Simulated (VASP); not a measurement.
# Band structure of 1T-TiSe₂ bilayer, by element

1T-TiSe₂ bilayer; a = 3.462 Å in the plane. A PBE calculation by VASP (a plane-wave cutoff of 350 eV and 12 × 12 × 1 k-points). The size of the dots shows how much of each state lies on each element, as shares of the weight projected on atoms.

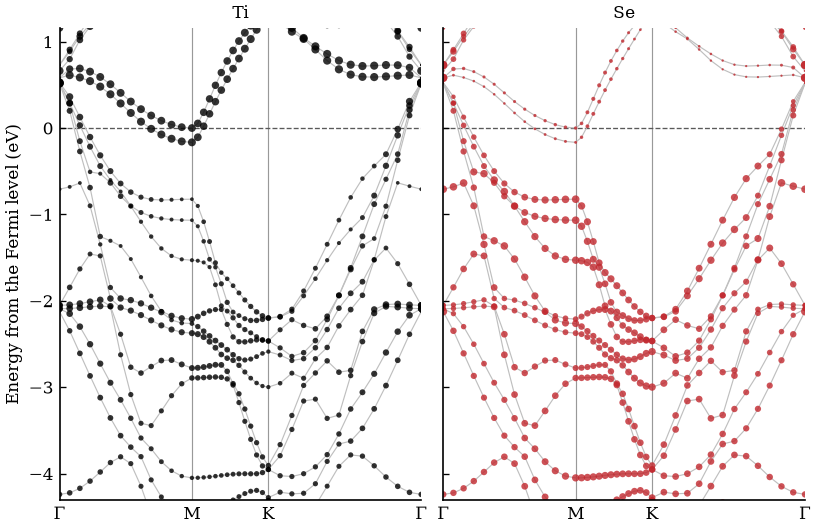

Within 0.3 eV of the Fermi level the states on these lines have 73 % of their weight on Ti and 27 % on Se. The run leaves out spin–orbit coupling, which splits some of these bands by up to a few tenths of an eV.

The run (VASP, SCF and bands, PBE+D3(BJ), TiSe2, 6 atoms, k-mesh 12×12×1, cutoff 350 eV) took 29 s on 4 MPI ranks of Intel Xeon Platinum 8488C (Sapphire Rapids), shared host.
